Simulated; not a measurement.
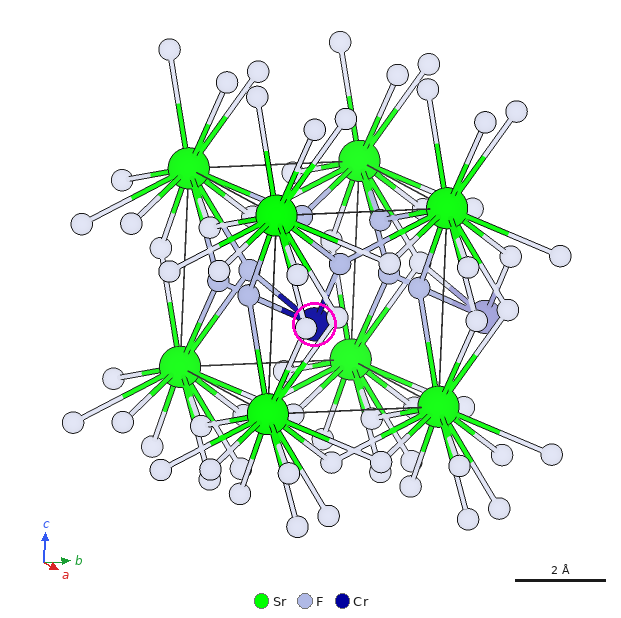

An orthographic ball-and-stick view of the structure, slightly off an axis. The simulation cell is drawn as a box. Bonds that leave the box are completed with the atoms at their other ends, in fainter colours.

Cell constants: a = 5.134 Å, b = 4.696 Å, c = 4.691 Å, α = 96.80°, β = 83.81°, γ = 102.71°.

Bonding distances used: Cr–F up to 2.55 Å, F–Sr up to 3.28 Å (cut-off distances).

### Work out the formula from the picture.

SrCrF6. The cell holds 1 Sr, 1 Cr, 6 F, counting shared atoms by their share.

### State the coordination numbers.

The bond counts per atom are Sr 12, Cr 4 and F 2 to 3 (mean 2.7).

Provenance: a made-up disordered cell; not relaxed. The program was used for an electronic-structure calculation on it.

At this level of theory the cell isn't at rest (force components up to 7.6 eV/Å), so its distances can differ from those at equilibrium, the more so the softer the solid.

The run behind this (8 atoms in its input) took 74 s on 2 threads (processor not recorded). Command: `dft run input.yaml --threads 2 --pin off --max-ram 2560MiB --backend cpu --events-out ev --progress --plain --runs-dir out`. The program was a development build.
